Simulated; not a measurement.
# Calculations on C$_{3}$H$_{9}$NSSi

### Relaxation

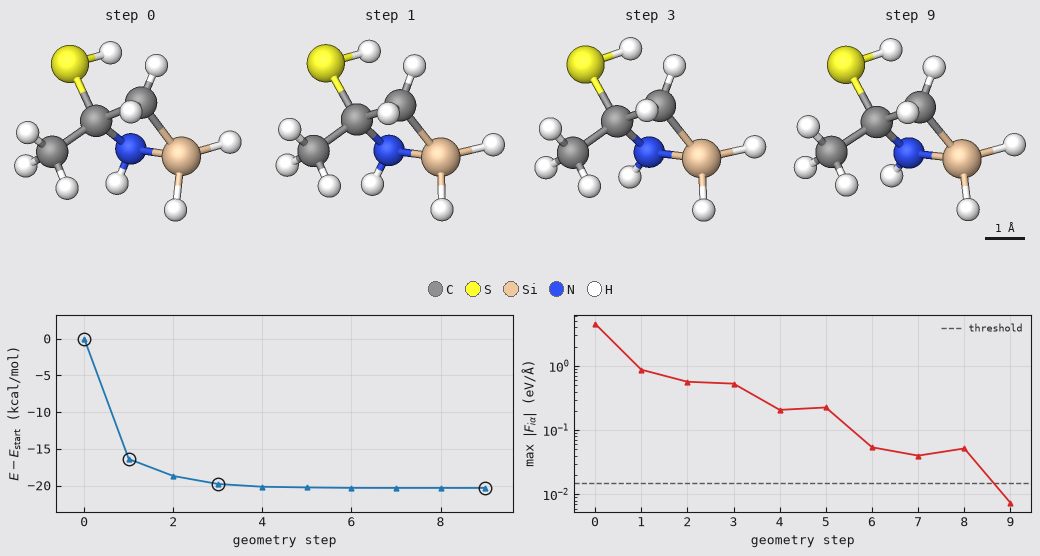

Frames of a relaxation of C3H9NSSi, marked on the history of the run. The picture is a ball-and-stick view, seen at a tilt.

The run was meant to prepare an end point of a later path (torsion) calculation, from a guessed geometry; whether the relaxed structure still is that end point isn't judged here.

Theory: RKS PBE-D4/cc-pVDZ.

Input file:
```yaml
crystal:
  periodic: [false, false, false]
  atoms:
    - { symbol: C, position_ang: [-0.9204, -0.0267, 1.4545] }
    - { symbol: C, position_ang: [0.2483, 0.057, 0.5243] }
    - { symbol: S, position_ang: [1.7573, 0.2932, 1.5036] }
    - { symbol: C, position_ang: [0.5058, -1.1176, -0.4907] }
    - { symbol: Si, position_ang: [-0.1908, 0.0451, -1.8198] }
    - { symbol: "N", position_ang: [0.1762, 1.1182, -0.5198] }
    - { symbol: H, position_ang: [-1.0399, 0.9443, 2.0291] }
    - { symbol: H, position_ang: [-1.8618, -0.0955, 0.8734] }
    - { symbol: H, position_ang: [-0.8978, -0.8022, 2.1891] }
    - { symbol: H, position_ang: [2.5435, 0.7806, 0.544] }
    - { symbol: H, position_ang: [-0.2091, -2.0014, -0.2781] }
    - { symbol: H, position_ang: [1.4748, -1.4576, -0.6616] }
    - { symbol: H, position_ang: [0.6469, 0.355, -2.9662] }
    - { symbol: H, position_ang: [-1.6839, 0.0951, -1.9792] }
    - { symbol: H, position_ang: [-0.5709, 1.7619, -0.3733] }
basis:
  gaussian: { orbitals: cc-pVDZ }
hamiltonian:
  xc: pbe
  dispersion: d4
relax:
  f_tol: 0.015
  max_steps: 40
output:
  orbitals: {}
```

Launched with:
```bash
dft run input.yaml --threads 2 --pin off --max-ram 3072MiB --backend cpu --events-out ev --progress --plain --runs-dir out
```

Question: What happens along the run?

Answer: The atom that moves furthest after the best rigid fit is H15 (0.49 Å). Largest moves by element: H 0.49 Å, S 0.14 Å, C 0.13 Å, N 0.12 Å, Si 0.07 Å. Near-neighbour distances that change, for instance: C2–S3 1.814 → 1.887 Å, C4–H12 1.041 → 1.105 Å, Si5–H13 1.453 → 1.512 Å, C4–H11 1.156 → 1.106 Å. Among the angles between lasting bonds that change: Si5–N6–H15 110.7° → 136.5°, N6–Si5–H14 105.7° → 117.9°, H13–Si5–H14 118.8° → 107.8°. Over 9 geometry steps the energy falls by 20.3 kcal/mol. Largest force component: 4.6 eV/Å at the start, 0.0074 eV/Å at the end. From step 0 to 1: H14 moves most (0.20 Å), energy −16.4 kcal/mol. From step 1 to 3: H15 moves most (0.33 Å), energy −3.40 kcal/mol. From step 3 to 9: H14 moves most (0.11 Å), energy −0.54 kcal/mol.

```csv
step,"E − E(0), kcal/mol","largest force component, eV/Å"
0,0.00,4.5717
1,-16.39,0.8781
2,-18.70,0.5688
3,-19.79,0.5319
4,-20.17,0.2073
5,-20.26,0.2259
6,-20.32,0.0541
7,-20.33,0.0401
8,-20.33,0.0519
9,-20.33,0.0074
```

### Relaxation

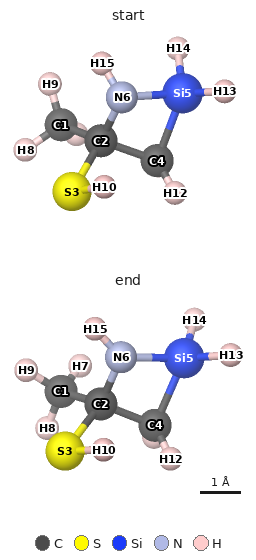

The structure of C3H9NSSi before (top) and after (bottom) a relaxation, at one scale.

A ball-and-stick model, seen from a free direction.

The run was meant to prepare an end point of a later path (torsion) calculation, from a guessed geometry; whether the relaxed structure still is that end point isn't judged here.

The calculation used an electronic-structure code, RKS PBE-D4/cc-pVDZ.

Input
```yaml
crystal:
  periodic: [false, false, false]
  atoms:
    - { symbol: C, position_ang: [-0.9204, -0.0267, 1.4545] }
    - { symbol: C, position_ang: [0.2483, 0.057, 0.5243] }
    - { symbol: S, position_ang: [-0.34962, -0.11395, -1.18016] }
    - { symbol: C, position_ang: [1.18844, 1.31737, 0.58607] }
    - { symbol: Si, position_ang: [2.42761, 0.19353, 1.48332] }
    - { symbol: "N", position_ang: [1.33946, -0.93122, 0.7573] }
    - { symbol: H, position_ang: [-1.0399, 0.9443, 2.0291] }
    - { symbol: H, position_ang: [-1.8618, -0.0955, 0.8734] }
    - { symbol: H, position_ang: [-0.8978, -0.8022, 2.1891] }
    - { symbol: H, position_ang: [0.79858, -0.46281, -1.76019] }
    - { symbol: H, position_ang: [0.74699, 2.11836, 1.29383] }
    - { symbol: H, position_ang: [1.53844, 1.75184, -0.29286] }
    - { symbol: H, position_ang: [3.75312, 0.03856, 0.90797] }
    - { symbol: H, position_ang: [2.25755, 0.02442, 2.96647] }
    - { symbol: H, position_ang: [1.08865, -1.64639, 1.40507] }
basis:
  gaussian: { orbitals: cc-pVDZ }
hamiltonian:
  xc: pbe
  dispersion: d4
relax:
  f_tol: 0.015
  max_steps: 40
```

Command:
```bash
dft run input.yaml --threads 2 --pin off --max-ram 3072MiB --backend cpu --events-out ev --progress --plain --runs-dir out
```

What changed between the two?

Answer. Over 9 accepted moves (11 points after the start) the energy falls by 1.056 eV. The largest force component goes from 4.4 to 0.0077 eV/Å. The line search rejected the trial steps at points 7, 9 of the run, counted from 0. The largest moves after the best rigid fit, 0.90 Å, are those of H8 and H9. By element the largest moves are H 0.90 Å, S 0.26 Å, N 0.17 Å, Si 0.10 Å, C 0.07 Å. Near-neighbour distances that change, for instance: C2–S3 1.814 → 1.887 Å, C4–H12 1.041 → 1.105 Å, Si5–H13 1.453 → 1.512 Å, C4–H11 1.156 → 1.106 Å. Bond angles that change, for instance: Si5–N6–H15 110.7° → 136.1°, N6–Si5–H14 105.7° → 117.9°, H13–Si5–H14 118.8° → 107.9°. Among other motions, torsion angles change about C1–C2 by about 55°.

### Path

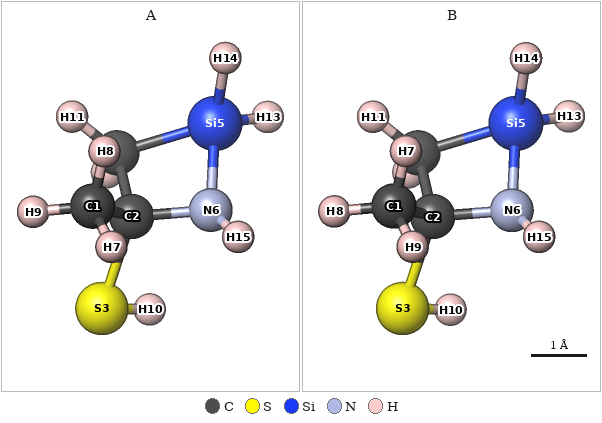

The two relaxed end points of a path for C₃H₉NSSi. A ball-and-stick model, seen from a free direction.

Level of theory: RKS PBE-D4/cc-pVDZ.

Input
```yaml
crystal:
  periodic: [false, false, false]
  atoms:
    - { symbol: C, position_ang: [-0.936107, -0.041666, 1.470936] }
    - { symbol: C, position_ang: [0.242709, 0.109609, 0.501307] }
    - { symbol: S, position_ang: [1.751393, 0.39522, 1.598449] }
    - { symbol: C, position_ang: [0.378887, -1.105565, -0.484192] }
    - { symbol: Si, position_ang: [-0.244884, 0.076105, -1.852604] }
    - { symbol: "N", position_ang: [0.0738, 1.169819, -0.496608] }
    - { symbol: H, position_ang: [-1.106782, 0.900443, 2.029696] }
    - { symbol: H, position_ang: [-1.858335, -0.281989, 0.902704] }
    - { symbol: H, position_ang: [-0.754451, -0.853083, 2.204346] }
    - { symbol: H, position_ang: [2.582188, 0.68394, 0.552699] }
    - { symbol: H, position_ang: [-0.234234, -1.981524, -0.202453] }
    - { symbol: H, position_ang: [1.42782, -1.426833, -0.616636] }
    - { symbol: H, position_ang: [0.590507, 0.319717, -3.088789] }
    - { symbol: H, position_ang: [-1.684496, -0.107384, -2.29372] }
    - { symbol: H, position_ang: [-0.249814, 2.092591, -0.195836] }
basis:
  gaussian: { orbitals: cc-pVDZ }
hamiltonian:
  xc: pbe
  dispersion: d4
neb:
  order_check: false
  images: 5
  f_tol: 0.05
  max_iterations: 60
  initial_path: idpp
  final_atoms:
    - { symbol: C, position_ang: [-0.93249414, -0.06327457, 1.46805809] }
    - { symbol: C, position_ang: [0.25327992, 0.07012412, 0.50434262] }
    - { symbol: S, position_ang: [1.77523118, 0.21264652, 1.61060833] }
    - { symbol: C, position_ang: [0.3187335, -1.09907544, -0.54190037] }
    - { symbol: Si, position_ang: [-0.24971133, 0.18241762, -1.84257061] }
    - { symbol: "N", position_ang: [0.1453771, 1.18826493, -0.4378755] }
    - { symbol: H, position_ang: [-1.86723038, -0.22061952, 0.89108201] }
    - { symbol: H, position_ang: [-0.79744767, -0.92096244, 2.15792783] }
    - { symbol: H, position_ang: [-1.04821838, 0.8568677, 2.07568482] }
    - { symbol: H, position_ang: [2.62001676, 0.51225796, 0.57923952] }
    - { symbol: H, position_ang: [-0.33726551, -1.95537485, -0.29937843] }
    - { symbol: H, position_ang: [1.34863883, -1.46684655, -0.70051651] }
    - { symbol: H, position_ang: [0.58468254, 0.44169627, -3.07596661] }
    - { symbol: H, position_ang: [-1.70227231, 0.10278093, -2.27173196] }
    - { symbol: H, position_ang: [-0.13311911, 2.1084973, -0.08770424] }
```

Command:
```bash
dft run input.yaml --threads 2 --pin off --max-ram 3072MiB --backend cpu --events-out ev --progress --plain --runs-dir out
```

Q: What barrier does the band find between them, and by what path?

A: The two ends have the same energy, and the highest point, image 3, lies 0.174 eV above the start. The motion is a rotation about the C1–C2 bond by about 120°. No bond forms or breaks between the ends. The band converged in 5 iterations. The largest component of the band force went from 1 to 0.035 eV/Å. The climbing image converged on the top of the path. Its vibrational analysis gives one imaginary mode (255i cm⁻¹), as a transition state must have.

Energies of the converged images:

```tsv
image	path (Å)	E (eV)
0	0.00	0.000
1	0.60	0.044
2	1.20	0.132
3	1.80	0.174
4	2.40	0.131
5	3.00	0.044
6	3.60	0.000
```

The geometry at the top of the path:

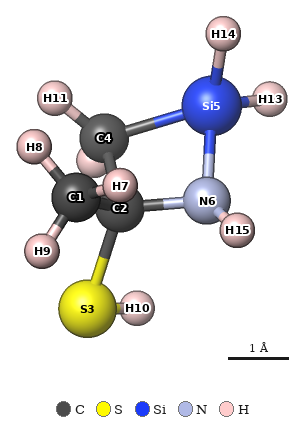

Wall time of the runs: PBE-D4/cc-pVDZ relaxation (2 runs, 15 atoms), 44 to 52 s each; PBE-D4/cc-pVDZ path search (15 atoms), 2 min; PBE-D4/cc-pVDZ vibrational analysis, 3.4 min. They ran on 2 threads of Arm Neoverse V1. This isn't a like-for-like benchmark. The hosts were shared with other jobs. The program was a development build.
